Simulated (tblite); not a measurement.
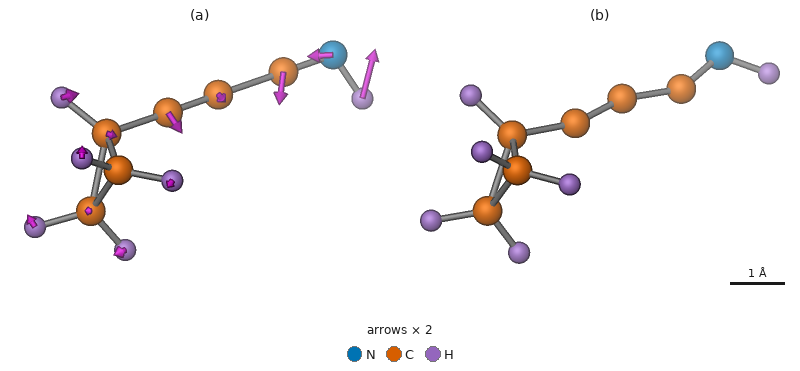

The structure of C₆H₆N (multiplicity 2) before (left) and after (right) a relaxation, at one scale. The purple arrows give the displacements, 2 times their true length.

The picture is a ball-and-stick view, seen from a free direction.

These are results of GFN2-xTB geometry optimisation, gas phase (tblite), not measurements. 

Summarise the run.

Answer. Over 79 geometry steps the energy falls by 115.6 kJ/mol. The largest move after the best rigid fit is that of an H atom, 0.49 Å. By element the largest moves are H 0.49 Å, C 0.33 Å, N 0.25 Å. Some distances before and after: C–C 1.531 → 1.311 Å, C–N 1.183 → 1.228 Å, C–C 1.207 → 1.240 Å, C–C 1.438 → 1.414 Å. Among the angles between lasting bonds that change: N–C–C 178.6° → 152.9°, C–C–C 178.4° → 163.5°, C–C–C 178.3° → 164.9°. Cost: 0.8 s on 1 thread of Intel(R) Xeon(R) Processor @ 2.70GHz (shared host).
